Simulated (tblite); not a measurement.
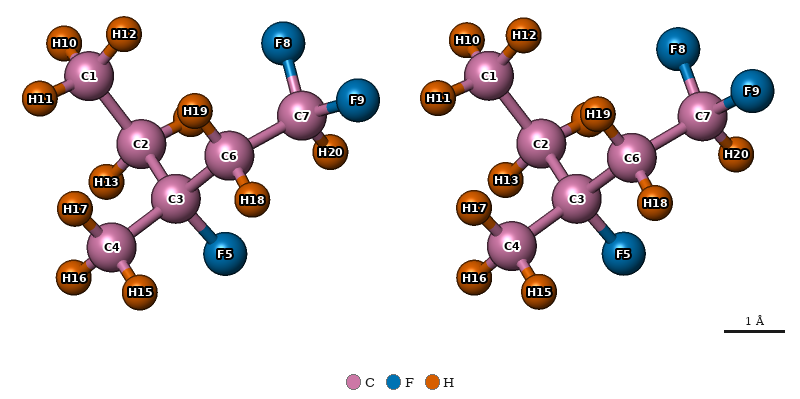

Two geometries of C6H11F3, drawn at one scale. One is the start of a relaxation, the other its converged end. Style: ball-and-stick. Shown at a tilt.

These are results of GFN2-xTB geometry optimisation, gas phase (tblite 0.8.0), not measurements. 

Q: Which of the two is the end point?

A: The left one is the relaxed one. The largest moves after the best rigid fit, 0.18 Å, are those of F atoms. Largest moves by element: F 0.18 Å, H 0.14 Å, C 0.05 Å. Some distances before and after: C–F 1.378 → 1.403 Å, C–H 1.106 → 1.092 Å, C–C 1.510 → 1.521 Å, C–C 1.523 → 1.533 Å. Bond angles that change, for instance: H–C–H 103.0° → 107.3°. Over 45 geometry steps the energy falls by 1.63 kcal/mol.

The GFN2-xTB geometry optimisation behind this (20 atoms in its input) took 0.29 s on one thread of Arm Neoverse V1, with a peak memory of 0.18 GiB. The host was shared with other jobs, which can slow a run.
